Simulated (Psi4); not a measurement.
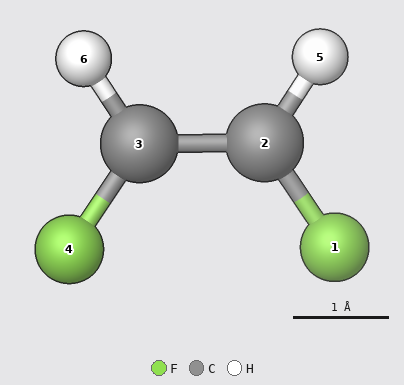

The input geometry (ball-and-stick view, seen on its broad side; atoms are numbered from 1 in the order of the input). Bond lengths as drawn: C–C 1.32 Å, C–F 1.33 to 1.34 Å and C–H 1.08 Å.

**Single-point calculation of C2H2F2**

C2H2F2, computed with MP2/cc-pVDZ, RHF (Psi4 1.11).

The geometry comes from this level: GFN2-xTB.

## Input (run.py)
```python
import psi4

psi4.set_memory(1600000000)
psi4.set_num_threads(1)
psi4.core.set_output_file('run.log', False)

with open('c2h2f2.xyz') as f:
    atoms = ''.join(f.readlines()[2:])
molecule = psi4.geometry('0 1\n' + atoms + 'symmetry c1')

psi4.set_options({
    'basis': 'cc-pVDZ',
    'reference': 'rhf',
    'puream': True,
    'e_convergence': 1e-09,
    'd_convergence': 1e-08,
    'scf_type': 'pk',
    'num_frozen_docc': 4,
    'mp2_type': 'conv',
})

E, wfn = psi4.energy("mp2", molecule=molecule, return_wfn=True)
print(f'total energy {E:.8f} hartree = {E * 27.211386:.5f} eV')
```

## File c2h2f2.xyz
```
6
C2H2F2
F      0.192360    -0.836360    -1.520840
C      0.405210     0.027280    -0.525710
C     -0.327390     0.076410     0.572410
F     -1.362570    -0.733090     0.808990
H      1.239650     0.687180    -0.705780
H     -0.147270     0.778580     1.370930
```

Launched with:
```bash
python run.py
```

## The program's output
```
=> Loading Basis Set <=

    Name: CC-PVDZ
    Role: ORBITAL
    Keyword: BASIS

         ---------------------------------------------------------
                                   SCF
                              RHF Reference
                        1 Threads,   1525 MiB Core
         ---------------------------------------------------------

  ==> Geometry <==

    Molecular point group: c1
    Full point group: C1

    Geometry (in Angstrom), charge = 0, multiplicity = 1:

       Center              X                  Y                   Z               Mass
    ------------   -----------------  -----------------  -----------------  -----------------
         F            0.507882237318    -0.413074662230    -1.328795214274    18.998403162730
         C            0.720732237318     0.450565337770    -0.333665214274    12.000000000000
         C           -0.011867762682     0.499695337770     0.764454785726    12.000000000000
         F           -1.047047762682    -0.309804662230     1.001034785726    18.998403162730
         H            1.555172237318     1.110465337770    -0.513735214274     1.007825032230
         H            0.168252237318     1.201865337770     1.562974785726     1.007825032230

  Running in c1 symmetry.

  Rotational constants: A =      0.73173  B =      0.19103  C =      0.15148 [cm^-1]
  Rotational constants: A =  21936.80494  B =   5726.81164  C =   4541.26993 [MHz]
  Nuclear repulsion =  113.607617687594839

  Charge       = 0
  Multiplicity = 1
  Electrons    = 32
  Nalpha       = 16
  Nbeta        = 16

  ==> Algorithm <==

  SCF Algorithm Type is PK.
  DIIS enabled.
  MOM disabled.
  Fractional occupation disabled.
  Guess Type is SAD.
  Energy threshold   = 1.00e-09
  Density threshold  = 1.00e-08
  Integral threshold = 1.00e-12

  ==> Primary Basis <==

  Basis Set: CC-PVDZ
    Blend: CC-PVDZ
    Number of shells: 30
    Number of basis functions: 66
    Number of Cartesian functions: 70
    Spherical Harmonics?: true
    Max angular momentum: 2

  ==> Integral Setup <==

  Using in-core PK algorithm.
   Calculation information:
      Number of atoms:                   6
      Number of AO shells:              30
      Number of primitives:             98
      Number of atomic orbitals:        70
      Number of basis functions:        66

      Integral cutoff                 1.00e-12
      Number of threads:                 1

  Performing in-core PK
  Using 4890732 doubles for integral storage.
  We computed 106421 shell quartets total.
  Whereas there are 108345 unique shell quartets.

  ==> DiskJK: Disk-Based J/K Matrices <==

    J tasked:                  Yes
    K tasked:                  Yes
    wK tasked:                  No
    Memory [MiB]:             1144
    Schwarz Cutoff:          1E-12

  Minimum eigenvalue in the overlap matrix is 3.0919009982E-03.
  Reciprocal condition number of the overlap matrix is 7.1819189007E-04.
    Using symmetric orthogonalization.

  ==> Pre-Iterations <==

  SCF Guess: Superposition of Atomic Densities via on-the-fly atomic UHF (no occupation information).

   -------------------------
    Irrep   Nso     Nmo
   -------------------------
     A         66      66
   -------------------------
    Total      66      66
   -------------------------

  ==> Iterations <==

                        Total Energy        Delta E     RMS |[F,P]|

   @RHF iter SAD:  -275.03555050054206   -2.75036e+02   0.00000e+00
   @RHF iter   1:  -275.69971532655762   -6.64165e-01   4.30482e-03 DIIS/ADIIS
   @RHF iter   2:  -275.73482887187646   -3.51135e-02   1.69998e-03 DIIS/ADIIS
   @RHF iter   3:  -275.73916321166672   -4.33434e-03   5.75191e-04 DIIS/ADIIS
   @RHF iter   4:  -275.73983780845396   -6.74597e-04   1.00897e-04 DIIS/ADIIS
   @RHF iter   5:  -275.73987803536153   -4.02269e-05   2.43432e-05 DIIS
   @RHF iter   6:  -275.73988102148115   -2.98612e-06   7.07625e-06 DIIS
   @RHF iter   7:  -275.73988125328725   -2.31806e-07   1.39785e-06 DIIS
   @RHF iter   8:  -275.73988126186464   -8.57739e-09   2.16084e-07 DIIS
   @RHF iter   9:  -275.73988126208809   -2.23451e-10   5.78407e-08 DIIS
   @RHF iter  10:  -275.73988126210639   -1.83036e-11   2.04318e-08 DIIS
   @RHF iter  11:  -275.73988126210776   -1.36424e-12   7.05481e-09 DIIS
  Energy and wave function converged.

  ==> Post-Iterations <==

    Orbital Energies [Eh]
    ---------------------

    Doubly Occupied:

       1A    -26.318230     2A    -26.317941     3A    -11.338152
       4A    -11.336385     5A     -1.642633     6A     -1.630487
       7A     -1.066274     8A     -0.857768     9A     -0.774000
      10A     -0.749343    11A     -0.707892    12A     -0.694462
      13A     -0.681900    14A     -0.611297    15A     -0.573162
      16A     -0.386443

    Virtual:

      17A      0.176693    18A      0.189146    19A      0.229444
      20A      0.264308    21A      0.425089    22A      0.547828
      23A      0.608687    24A      0.639576    25A      0.649015
      26A      0.753093    27A      0.758417    28A      0.826788
      29A      0.892904    30A      0.918096    31A      1.021769
      32A      1.128401    33A      1.176478    34A      1.291245
      35A      1.307729    36A      1.369259    37A      1.453270
      38A      1.565031    39A      1.566487    40A      1.633345
      41A      1.643441    42A      1.658302    43A      1.817889
      44A      1.854919    45A      1.925107    46A      1.934082
      47A      1.938150    48A      2.099293    49A      2.159856
      50A      2.216046    51A      2.268757    52A      2.621689
      53A      2.644853    54A      2.705837    55A      2.760677
      56A      3.199611    57A      3.973945    58A      3.987030
      59A      3.999342    60A      4.032277    61A      4.140998
      62A      4.255445    63A      4.271820    64A      4.481187
      65A      4.484135    66A      4.692196

    Final Occupation by Irrep:
              A
    DOCC [    16 ]
    NA   [    16 ]
    NB   [    16 ]

  @RHF Final Energy:  -275.73988126210776

   => Energetics <=

    Nuclear Repulsion Energy =            113.6076176875948391
    One-Electron Energy =                -607.3222603914508682
    Two-Electron Energy =                 217.9747614417482851
    Total Energy =                       -275.7398812621077582

Computation Completed

Properties will be evaluated at   0.000000,   0.000000,   0.000000 [a0]

Properties computed using the SCF density matrix

 Multipole Moments:

 ------------------------------------------------------------------------------------
     Multipole            Electronic (a.u.)      Nuclear  (a.u.)        Total (a.u.)
 ------------------------------------------------------------------------------------

 L = 1.  Multiply by 2.5417464519 to convert [e a0] to [Debye]
 Dipole X            :         -1.5162375            2.1242819            0.6080444
 Dipole Y            :         -2.0348795            2.8496707            0.8147912
 Dipole Z            :         -0.9241122            1.2928243            0.3687121
 Magnitude           :                                                    1.0814580

 ------------------------------------------------------------------------------------

	total time  =          2 seconds =       0.03 minutes
 MINTS: Wrapper to libmints.

   Calculation information:
      Number of threads:                 1
      Number of atoms:                   6
      Number of AO shells:              30
      Number of SO shells:              30
      Number of primitives:             98
      Number of atomic orbitals:        70
      Number of basis functions:        66

      Number of irreps:                  1
      Integral cutoff                 1.00e-12
      Number of functions per irrep: [  66 ]

 OEINTS: Overlap, kinetic, potential, dipole, and quadrupole integrals
         stored in file 35.

      Computing two-electron integrals...done
      Computed 2362664 non-zero two-electron integrals.
        Stored in file 33.

  Module OCC Options:
  ----------------------------------------------------------------------------
  ACTIVE                        => (empty)
  BASIS_RELATIVISTIC            => (empty)
  BENCH                         => (empty)
  CACHELEVEL                    => (empty)
  CCL_ENERGY                    => (empty)
  CC_MAXITER                    => (empty)
  CC_TYPE                       => (empty)
  CEPA_OS_SCALE                 => (empty)
  CEPA_SOS_SCALE                => (empty)
  CEPA_SS_SCALE                 => (empty)
  CEPA_TYPE                     => (empty)
  CI_TYPE                       => (empty)
  CUBEPROP_BASIS_FUNCTIONS      => (empty)
  CUBEPROP_FILEPATH             => (empty)
  CUBEPROP_ISOCONTOUR_THRESHOLD => (empty)
  CUBEPROP_ORBITALS             => (empty)
  CUBEPROP_TASKS                => (empty)
  CUBIC_BASIS_TOLERANCE         => (empty)
  CUBIC_BLOCK_MAX_POINTS        => (empty)
  CUBIC_GRID_OVERAGE            => (empty)
  CUBIC_GRID_SPACING            => (empty)
  CUTOFF                        => (empty)
  DDX                           => (empty)
  DEBUG                         => (empty)
  DERTYPE                       => (empty)
  DF_BASIS_CC                   => (empty)
  DIE_IF_NOT_CONVERGED          => (empty)
  DIIS_MAX_VECS                 => (empty)
  DIIS_MIN_VECS                 => (empty)
  DKH_ORDER                     => (empty)
  DOCC                          => (empty)
  DO_DIIS                       => (empty)
  DO_LEVEL_SHIFT                => (empty)
  DO_SCS                        => (empty)
  DO_SOS                        => (empty)
  E3_SCALE                      => (empty)
  EA_POLES                      => (empty)
  EKT_EA                        => (empty)
  EKT_IP                        => (empty)
  EP_EA_POLES                   => (empty)
  EP_IP_POLES                   => (empty)
  EP_MAXITER                    => (empty)
  EXTERNAL_POTENTIAL_SYMMETRY   => (empty)
  E_CONVERGENCE                 => 1e-09           !
  FREEZE_CORE                   => (empty)
  FREEZE_CORE_POLICY            => (empty)
  FROZEN_DOCC                   => (empty)
  FROZEN_UOCC                   => (empty)
  INTEGRAL_PACKAGE              => (empty)
  IP_POLES                      => (empty)
  LEVEL_SHIFT                   => (empty)
  LITERAL_CFOUR                 => (empty)
  LS_THC_BASIS_TOLERANCE        => (empty)
  LS_THC_DF                     => (empty)
  LS_THC_PRUNING_SCHEME         => (empty)
  LS_THC_RADIAL_POINTS          => (empty)
  LS_THC_SPHERICAL_POINTS       => (empty)
  LS_THC_S_EPSILON              => (empty)
  LS_THC_WEIGHTS_TOLERANCE      => (empty)
  MAT_NUM_COLUMN_PRINT          => (empty)
  MAX_MOGRAD_CONVERGENCE        => (empty)
  MAX_RADIAL_MOMENT             => (empty)
  MBIS_D_CONVERGENCE            => (empty)
  MBIS_MAXITER                  => (empty)
  MBIS_PRUNING_SCHEME           => (empty)
  MBIS_RADIAL_POINTS            => (empty)
  MBIS_SPHERICAL_POINTS         => (empty)
  MOGRAD_DAMPING                => (empty)
  MOLDEN_WITH_VIRTUAL           => (empty)
  MO_MAXITER                    => (empty)
  MO_READ                       => (empty)
  MO_STEP_MAX                   => (empty)
  MO_WRITE                      => (empty)
  MP2_OS_SCALE                  => (empty)
  MP2_SOS_SCALE                 => (empty)
  MP2_SOS_SCALE2                => (empty)
  MP2_SS_SCALE                  => (empty)
  MP2_TYPE                      => CONV            !
  MP_TYPE                       => (empty)
  NAT_ORBS                      => (empty)
  NUM_FROZEN_DOCC               => 4               !
  NUM_FROZEN_UOCC               => (empty)
  NUM_GPUS                      => (empty)
  OCC_ORBS_PRINT                => (empty)
  OEPROP                        => (empty)
  OPT_METHOD                    => (empty)
  ORBITAL_OPTIMIZER_PACKAGE     => (empty)
  ORB_OPT                       => FALSE           !
  ORB_RESP_SOLVER               => (empty)
  ORTH_TYPE                     => (empty)
  OS_SCALE                      => (empty)
  PARENT_SYMMETRY               => (empty)
  PCG_BETA_TYPE                 => (empty)
  PCG_CONVERGENCE               => (empty)
  PCG_MAXITER                   => (empty)
  PCM                           => (empty)
  PE                            => (empty)
  PRINT                         => (empty)
  PRINT_NOONS                   => (empty)
  PROPERTIES                    => (empty)
  PROPERTIES_ORIGIN             => (empty)
  PUREAM                        => TRUE            !
  QC_MODULE                     => (empty)
  RAS1                          => (empty)
  RAS2                          => (empty)
  RAS3                          => (empty)
  RAS4                          => (empty)
  RELATIVISTIC                  => (empty)
  RELAXED                       => (empty)
  REMP_A                        => (empty)
  RESTRICTED_DOCC               => (empty)
  RESTRICTED_UOCC               => (empty)
  RMS_MOGRAD_CONVERGENCE        => (empty)
  R_CONVERGENCE                 => (empty)
  SCF_TYPE                      => PK              !
  SCREENING                     => (empty)
  SCS_TYPE                      => (empty)
  SOCC                          => (empty)
  SOS_TYPE                      => (empty)
  SPIN_SCALE_TYPE               => NONE            !
  SS_SCALE                      => (empty)
  SYMMETRIZE                    => (empty)
  TPDM_ABCD_TYPE                => (empty)
  WFN                           => (empty)
  WFN_TYPE                      => OMP2            !
  WRITER_FILE_LABEL             => (empty)
  ZORA_BASIS_TOLERANCE          => (empty)
  ZORA_NR_DEBUG                 => (empty)
  ZORA_PRUNING_SCHEME           => (empty)
  ZORA_RADIAL_POINTS            => (empty)
  ZORA_SPHERICAL_POINTS         => (empty)

 ==============================================================================
 ==============================================================================
 ==============================================================================

                             MP2

 ==============================================================================
 ==============================================================================
 ==============================================================================

	MO spaces per irreps...

	IRREP   FC    OCC   VIR  FV
	==============================
	   A     4    12    50    0
	==============================

	Memory is   1600 MB
	Cost of iabc is      8 MB
	Cost of abcd is     40 MB
	Switching to the incore algorithm for iabc..
	Switching to the incore algorithm for abcd..

	Computing MP2 energy using SCF MOs (Canonical MP2)...
	==============================================================================
	Nuclear Repulsion Energy (a.u.)    :   113.60761768759484
	SCF Energy (a.u.)                  :  -275.73988126210776
	REF Energy (a.u.)                  :  -275.73988126210776
	Alpha-Alpha Contribution (a.u.)    :    -0.08239921592930
	Alpha-Beta Contribution (a.u.)     :    -0.46433808966862
	Beta-Beta Contribution (a.u.)      :    -0.08239921592930
	Scaled_SS Correlation Energy (a.u.):    -0.05493281061953
	Scaled_OS Correlation Energy (a.u.):    -0.55720570760234
	SCS-MP2 Total Energy (a.u.)        :  -276.35201978032967
	SOS-MP2 Total Energy (a.u.)        :  -276.34352077867698
	SCSN-MP2 Total Energy (a.u.)       :  -276.02992650217885
	SCS-MP2-VDW Total Energy (a.u.)    :  -276.41663323281290
	SOS-PI-MP2 Total Energy (a.u.)     :  -276.38995458764384
	MP2 Correlation Energy (a.u.)      :    -0.62913652152722
	MP2 Total Energy (a.u.)            :  -276.36901778363500
	==============================================================================

	total time  =          0 seconds =       0.00 minutes
```

## Standard output
```
total energy -276.36901778 hartree = -7520.38402 eV
```

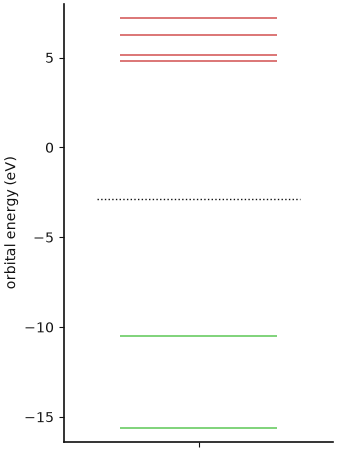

Orbital energies near the frontier (SCF reference); the dotted line parts filled from empty levels, and levels within 0.02 eV of each other stand side by side. Highest filled −10.52 eV, lowest empty 4.81 eV, 15.33 eV apart.

## Results in brief

- outcome: converged
- total energy: −276.369018 hartree
- SCF energy: −275.739881 hartree
- MP2 energy: −276.369018 hartree
- correlation energy: −0.629137 hartree
- basis functions: 66
- HOMO of the SCF reference: −10.52 eV
- LUMO of the SCF reference: 4.81 eV
- hardware: 1 thread of Intel Xeon @ 2.50GHz (Skylake/Cascade Lake), 12 GiB of memory available, shared host
- wall time: 5.4 s
- peak memory: 0.27 GiB
